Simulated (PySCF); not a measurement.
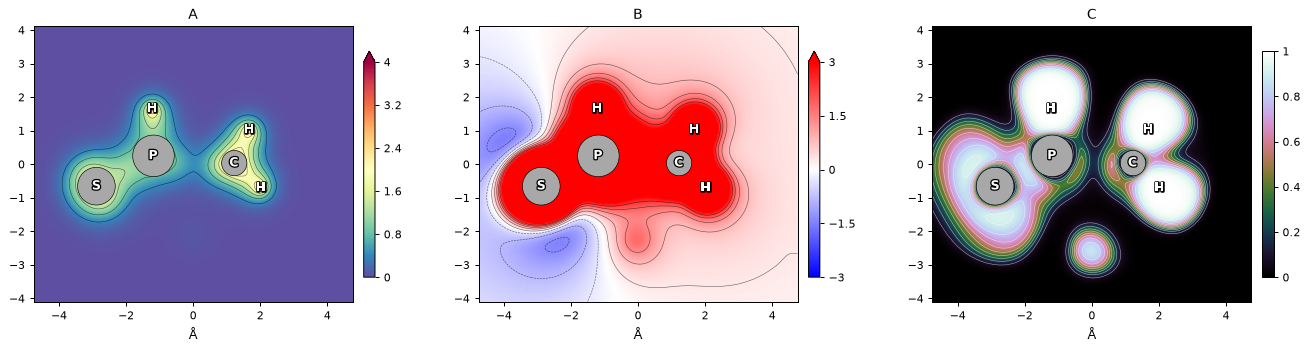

C₄H₉PS: 3 fields on the plane of atoms H11, C3 and H12, with unlabelled colour scales. Grey discs cover the atomic cores.

Geometry: GFN2-xTB.

Computed with wB97X-D/def2-SVPD, SCF density, gas phase (PySCF 2.14.0).

Which field does each panel show? The fields are: electron density, electron localisation function and electrostatic potential.

Answer. Panel A: electron density. Panel B: electrostatic potential (strongly positive close to the atoms, with negative regions outside electron-rich atoms). Panel C: electron localisation function. From the grid: P–S (1.93 Å): the density is about 1.2 e/Å³ at the midpoint; the ELF peaks at about 0.85 between the atoms, as expected for a covalent bond. C–H (1.09 Å): the density is about 2 e/Å³ at the midpoint; the ELF climbs to about 1 towards the hydrogen, as it does in any bond to H: an ordinary covalent bond to hydrogen.

Timing: the TDDFT wB97X-D/def2-SVPD run behind this (15 atoms in its input) needed 33 s of wall time on one thread of Arm Neoverse V2, with a peak memory of 0.86 GiB. The host was shared with other jobs, which can slow a run.
